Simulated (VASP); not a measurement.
# States at the surface and inside: Rh(100)

A slab of 7 layers with Rh(100) faces, relaxed. Calculated in VASP with the PBEsol functional (a plane-wave cutoff of 320 eV and 11 × 11 × 1 k-points). The curves give the density of states an atom of a layer. Energies come in steps of 0.2 eV.

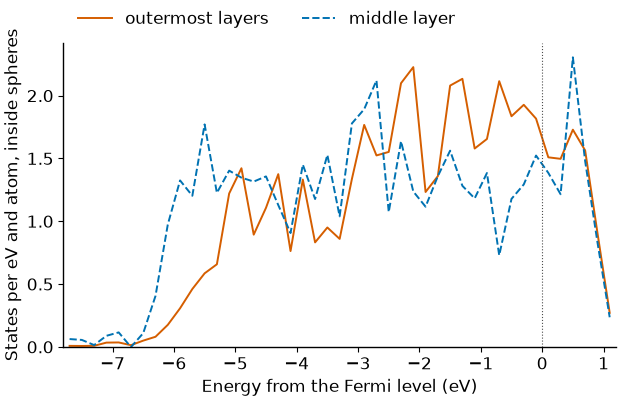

The filled d band is narrower in the outermost layers, with a standard deviation of 1.6 eV against 1.8 eV in the middle. That is what one expects of atoms with fewer neighbours to share electrons with. The centre of the filled d band lies 0.7 eV higher in the outermost layers. The run leaves out spin–orbit coupling, which splits some of these bands by up to a few tenths of an eV.

Cost of the run (VASP, SCF, PBEsol, Rh, 7 atoms, k-mesh 11×11×1, cutoff 320 eV): 40 s of wall time on 4 MPI ranks of AMD EPYC 7R43 (Zen 3), shared host.
